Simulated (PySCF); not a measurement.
C4H11InS (SMILES [H][In]([H])([H])<-[S]1CCCC1)

The calculation's input:

```
{"job": {"kind": "uv", "xc": "CAM-B3LYP", "basis": "def2-SVPD", "ip": false, "nstates": 10}, "charge": 0, "multiplicity": 1}
In     1.119962     1.041529    -2.356754
S      1.000711     0.916253     0.390744
C      1.012224    -0.899852     0.676897
C     -0.352573    -1.236146     1.266619
C     -1.366084    -0.345556     0.558867
C     -0.815160     1.071335     0.622379
H      1.848654    -1.138782     1.347525
H      1.171257    -1.398532    -0.289984
H     -0.575114    -2.306628     1.138963
H     -0.356024    -1.024062     2.348660
H     -1.465712    -0.655208    -0.493486
H     -2.364362    -0.398494     1.020369
H     -1.209557     1.735936    -0.158914
H     -0.985362     1.538143     1.603999
H      2.844315     1.035053    -2.554740
H      0.214520     2.524696    -2.481199
H      0.249774    -0.460266    -2.579683
```

Run with:

```sh
OMP_NUM_THREADS=1 python probes_run.py task.json out
```

Geometry: PBE0-D3(BJ)/def2-SVP; core potentials replace the inner electrons of In.

Computed with PySCF 2.14.0, CAM-B3LYP/def2-SVPD, SCF density, gas phase, scalar-relativistic core potentials on the heavy atoms.

> What will maps of the electron density and electron localisation function show?

C–C (1.52 Å): the density is about 1.7 e/Å³ at the midpoint; the ELF peaks at about 0.95 between the atoms (a shared electron pair).
C–H (1.10 Å): ρ at the midpoint is about 1.9 e/Å³; the ELF climbs to about 1 towards the hydrogen, as it does in any bond to H: an ordinary covalent bond to hydrogen.

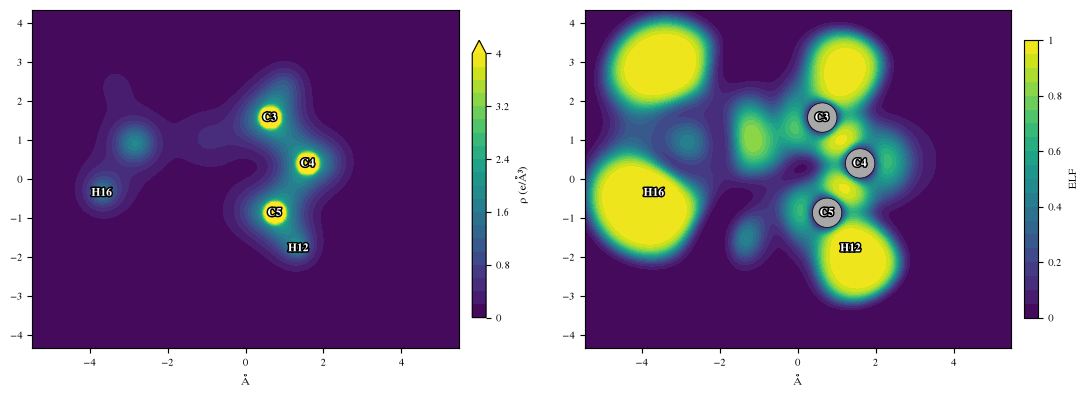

Computed electron density and electron localisation function on the plane of atoms C3, C4 and C5, in this order. Grey discs cover the atomic cores in the ELF map. 

Time and hardware: the TDDFT CAM-B3LYP/def2-SVPD run behind this (17 atoms in its input) took 1.9 min of wall time on one thread of Arm Neoverse V1, with a peak memory of 1.2 GiB. The host was shared, so the time is rough.
